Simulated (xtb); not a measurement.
# Energy and gradient calculation, with input and output: CH2FNO2Si

System: CH2FNO2Si, SMILES O=C1N[Si]1(O)F.
Method: GFN1-xTB (xtb 6.7.1).

The geometry comes from this level: PBE0-D4/def2-TZVP.

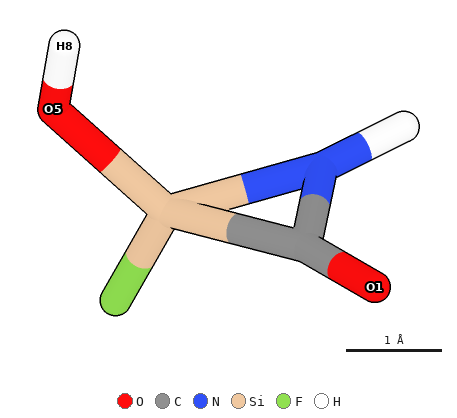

**Figure 1.** The structure as given in the input (stick view, seen at a tilt; atoms are numbered from 1 in the order of the input).

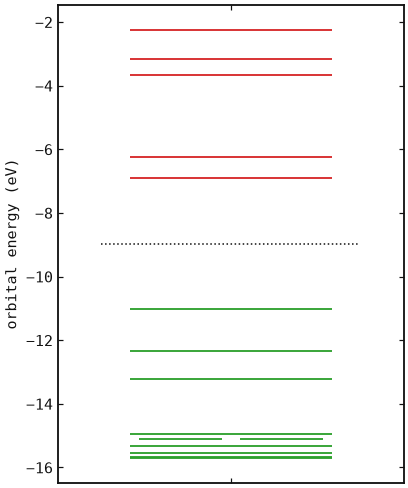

**Figure 2.** Orbital energies near the frontier; the dotted line parts filled from empty levels, and levels within 0.02 eV of each other stand side by side. Highest filled −11.02 eV, lowest empty −6.92 eV, 4.10 eV apart.

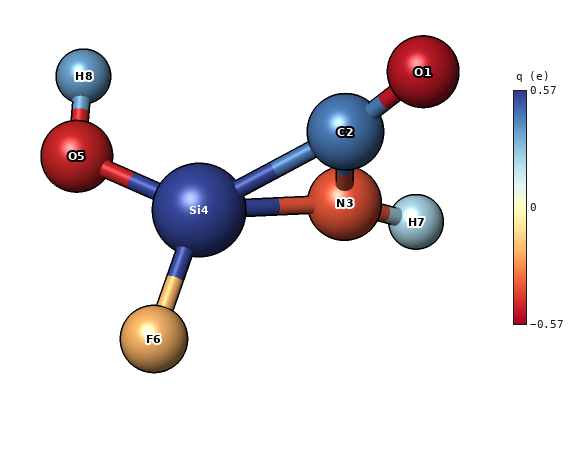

**Figure 3.** Mulliken charges, as the colour of each atom (ball-and-stick view, seen at a tilt; atoms are numbered from 1 in the order of the input). By element: O −0.51 to −0.48, C +0.44, N −0.38, Si +0.54, F −0.21 and H +0.23 to +0.37 e.

The input and output of the run follow.

The input (mol.xyz)
```
8

O      1.98690     1.09780     0.97730
C      0.98730     0.56240     0.61370
N      0.56690    -0.76900     0.55660
Si    -0.69470     0.20790    -0.04300
O     -1.22370     0.09920    -1.56760
F     -2.01960     0.30740     0.80630
H      1.05690    -1.60190     0.86620
H     -0.56770     0.03910    -2.26510
```

Run as:
```bash
xtb --gfn 1 --chrg 0 --json --grad --parallel 1 -- mol.xyz | tee xtb.out
```

The program's output
```
* xtb version 6.7.1
   ID    Z sym.   atoms
    1    8 O      1, 5
    2    6 C      2
    3    7 N      3
    4   14 Si     4
    5    9 F      6
    6    1 H      7, 8

           -------------------------------------------------
          |                Calculation Setup                |
           -------------------------------------------------

          program call               : xtb --gfn 1 --chrg 0 --json --grad --parallel 1 -- mol.xyz
          coordinate file            : mol.xyz
          omp threads                :                     1

           -------------------------------------------------
          |                 G F N 1 - x T B                 |
           -------------------------------------------------

      * Hamiltonian:
        H0-scaling (s, p, d)           1.850000    2.250000    2.000000
        zeta-weighting                 0.000000
      * Dispersion:
        s8                             2.400000
        a1                             0.630000
        a2                             5.000000
        s9                             0.000000
      * Repulsion:
        kExp                           1.500000
        rExp                           1.000000
      * Coulomb:
        alpha                          2.000000
        third order                    atomic
        anisotropic                    false
      * Halogen bond correction:
        rad-scale                      1.300000
        damping                        0.440000

          ...................................................
          :                      SETUP                      :
          :.................................................:
          :  # basis functions                  34          :
          :  # atomic orbitals                  33          :
          :  # shells                           17          :
          :  # electrons                        34          :
          :  # halogen bonds                     0          :
          :  max. iterations                   250          :
          :  Hamiltonian                  GFN1-xTB          :
          :  restarted?                      false          :
          :  GBSA solvation                  false          :
          :  PC potential                    false          :
          :  electronic temp.          300.0000000     K    :
          :  accuracy                    1.0000000          :
          :  -> integral cutoff          0.2500000E+02      :
          :  -> integral neglect         0.1000000E-07      :
          :  -> SCF convergence          0.1000000E-05 Eh   :
          :  -> wf. convergence          0.2000000E-04 e    :
          :  Broyden damping             0.4000000          :
          :  net charge                          0          :
          :  unpaired electrons                  0          :
          ...................................................

 iter      E             dE          RMSdq      gap      omega  full diag
   1    -22.9955889 -0.229956E+02  0.854E+00    4.49       0.0  T
   2    -23.0485748 -0.529858E-01  0.525E+00    3.86       1.0  T
   3    -23.0094261  0.391487E-01  0.232E+00    4.48       1.0  T
   4    -23.0530963 -0.436702E-01  0.788E-01    4.01       1.0  T
   5    -23.0650560 -0.119597E-01  0.128E-01    4.09       1.0  T
   6    -23.0650582 -0.221602E-05  0.500E-02    4.11       1.0  T
   7    -23.0651001 -0.418245E-04  0.557E-03    4.10       6.3  T
   8    -23.0651002 -0.104604E-06  0.194E-03    4.10      18.2  T
   9    -23.0651002 -0.141996E-07  0.635E-04    4.10      55.7  T
  10    -23.0651002 -0.396838E-08  0.260E-04    4.10     136.0  T
  11    -23.0651002 -0.479531E-09  0.367E-05    4.10     963.9  T
  12    -23.0651002 -0.652278E-11  0.217E-05    4.10    1630.1  T

   *** convergence criteria satisfied after 12 iterations ***

         #    Occupation            Energy/Eh            Energy/eV
      -------------------------------------------------------------
         1        2.0000           -0.8477386             -23.0681
       ...           ...                  ...                  ...
        11        2.0000           -0.5637201             -15.3396
        12        2.0000           -0.5554798             -15.1154
        13        2.0000           -0.5549857             -15.1019
        14        2.0000           -0.5495217             -14.9532
        15        2.0000           -0.4862788             -13.2323
        16        2.0000           -0.4533988             -12.3376
        17        2.0000           -0.4049212             -11.0185 (HOMO)
        18                         -0.2541749              -6.9165 (LUMO)
        19                         -0.2296795              -6.2499
        20                         -0.1347726              -3.6673
        21                         -0.1162451              -3.1632
        22                         -0.0827258              -2.2511
       ...                                ...                  ...
        33                          1.3959963              37.9870
      -------------------------------------------------------------
                  HL-Gap            0.1507463 Eh            4.1020 eV
             Fermi-level           -0.3295481 Eh           -8.9675 eV

 SCC (total)                   0 d,  0 h,  0 min,  0.005 sec
 SCC setup                      ...        0 min,  0.000 sec (  1.210%)
 Dispersion                     ...        0 min,  0.000 sec (  0.593%)
 classical contributions        ...        0 min,  0.000 sec (  0.283%)
 integral evaluation            ...        0 min,  0.001 sec ( 22.521%)
 iterations                     ...        0 min,  0.002 sec ( 35.939%)
 molecular gradient             ...        0 min,  0.002 sec ( 38.009%)
 printout                       ...        0 min,  0.000 sec (  1.285%)

         :::::::::::::::::::::::::::::::::::::::::::::::::::::
         ::                     SUMMARY                     ::
         :::::::::::::::::::::::::::::::::::::::::::::::::::::
         :: total energy             -22.903183842433 Eh    ::
         :: gradient norm              0.056438357595 Eh/a0 ::
         :: HOMO-LUMO gap              4.102016238728 eV    ::
         ::.................................................::
         :: SCC energy               -23.065100185530 Eh    ::
         :: -> electrostatic           0.102637513167 Eh    ::
         :: repulsion energy           0.164341945791 Eh    ::
         :: dispersion energy         -0.002425602694 Eh    ::
         :: halogen bond corr.         0.000000000000 Eh    ::
         :: add. restraining           0.000000000000 Eh    ::
         :: total charge               0.000000000000 e     ::
         :::::::::::::::::::::::::::::::::::::::::::::::::::::

           -------------------------------------------------
          |                Property Printout                |
           -------------------------------------------------

    * Orbital Energies and Occupations

         #    Occupation            Energy/Eh            Energy/eV
      -------------------------------------------------------------
         1        2.0000           -0.8477386             -23.0681
       ...           ...                  ...                  ...
         5        2.0000           -0.6517873             -17.7360
         6        2.0000           -0.6306573             -17.1611
         7        2.0000           -0.5995682             -16.3151
         8        2.0000           -0.5770340             -15.7019
         9        2.0000           -0.5754973             -15.6601
        10        2.0000           -0.5707977             -15.5322
        11        2.0000           -0.5637201             -15.3396
        12        2.0000           -0.5554798             -15.1154
        13        2.0000           -0.5549857             -15.1019
        14        2.0000           -0.5495217             -14.9532
        15        2.0000           -0.4862788             -13.2323
        16        2.0000           -0.4533988             -12.3376
        17        2.0000           -0.4049212             -11.0185 (HOMO)
        18                         -0.2541749              -6.9165 (LUMO)
        19                         -0.2296795              -6.2499
        20                         -0.1347726              -3.6673
        21                         -0.1162451              -3.1632
        22                         -0.0827258              -2.2511
        23                         -0.0071629              -0.1949
        24                          0.0489062               1.3308
        25                          0.1084593               2.9513
        26                          0.1396145               3.7991
        27                          0.2918011               7.9403
        28                          0.3571089               9.7174
       ...                                ...                  ...
        33                          1.3959963              37.9870
      -------------------------------------------------------------
                  HL-Gap            0.1507463 Eh            4.1020 eV
             Fermi-level           -0.3295481 Eh           -8.9675 eV

  Mulliken/CM5 charges         n(s)   n(p)   n(d)
     1O    -0.50945 -0.54671   1.725  4.784  0.000
     2C     0.44346  0.58278   1.011  2.545  0.000
     3N    -0.38106 -0.67324   1.458  3.923  0.000
     4Si    0.53811  0.50067   0.963  1.358  1.141
     5O    -0.47820 -0.64784   1.655  4.823  0.000
     6F    -0.20715 -0.18173   1.759  5.448  0.000
     7H     0.22523  0.41582   0.775  0.000  0.000
     8H     0.36906  0.55025   0.631  0.000  0.000

Wiberg/Mayer (AO) data.
largest (>0.10) Wiberg bond orders for each atom

 ---------------------------------------------------------------------------
     #   Z sym  total        # sym  WBO       # sym  WBO       # sym  WBO
 ---------------------------------------------------------------------------
     1   8 O    2.044 --     2 C    1.717     3 N    0.176     4 Si   0.124
     2   6 C    3.833 --     1 O    1.717     3 N    1.108     4 Si   0.945
     3   7 N    3.392 --     4 Si   1.138     2 C    1.108     7 H    0.911
                             1 O    0.176
     4  14 Si   4.909 --     5 O    1.379     6 F    1.272     3 N    1.138
                             2 C    0.945     1 O    0.124
     5   8 O    2.286 --     4 Si   1.379     8 H    0.826
     6   9 F    1.355 --     4 Si   1.272
     7   1 H    0.950 --     3 N    0.911
     8   1 H    0.876 --     5 O    0.826
 ---------------------------------------------------------------------------

Topologies differ in total number of bonds
Writing topology from bond orders to xtbtopo.mol

 dipole moment from electron density (au)
     X       Y       Z
  -0.1662  -1.2298  -1.1192  total (Debye):    4.248

           -------------------------------------------------
          | TOTAL ENERGY              -22.903183842433 Eh   |
          | GRADIENT NORM               0.056438357595 Eh/α |
          | HOMO-LUMO GAP               4.102016238728 eV   |
           -------------------------------------------------

------------------------------------------------------------------------
------------------------------------------------------------------------
 total:
 *  cpu-time:     0 d,  0 h,  0 min,  0.010 sec
 * ratio c/w:     1.000 speedup
 SCF:
 *  cpu-time:     0 d,  0 h,  0 min,  0.006 sec
 * ratio c/w:     1.000 speedup
```

Standard error
```
normal termination of xtb
```

Results in brief

```json
{"quantity": "outcome", "value": "converged"}
{"quantity": "electrons treated", "value": "34"}
{"quantity": "total energy", "value": "−22.903184 hartree"}
{"quantity": "dispersion energy", "value": "−0.002426 hartree"}
{"quantity": "basis functions", "value": "34"}
{"quantity": "largest force", "value": "1.901 eV/Å"}
{"quantity": "HOMO", "value": "−11.02 eV"}
{"quantity": "LUMO", "value": "−6.92 eV"}
{"quantity": "dipole moment", "value": "4.25 D"}
{"quantity": "hardware", "value": "1 thread of AMD EPYC (Zen 5), 16 GiB of memory available, shared host"}
{"quantity": "peak memory", "value": "0.072 GiB"}
```
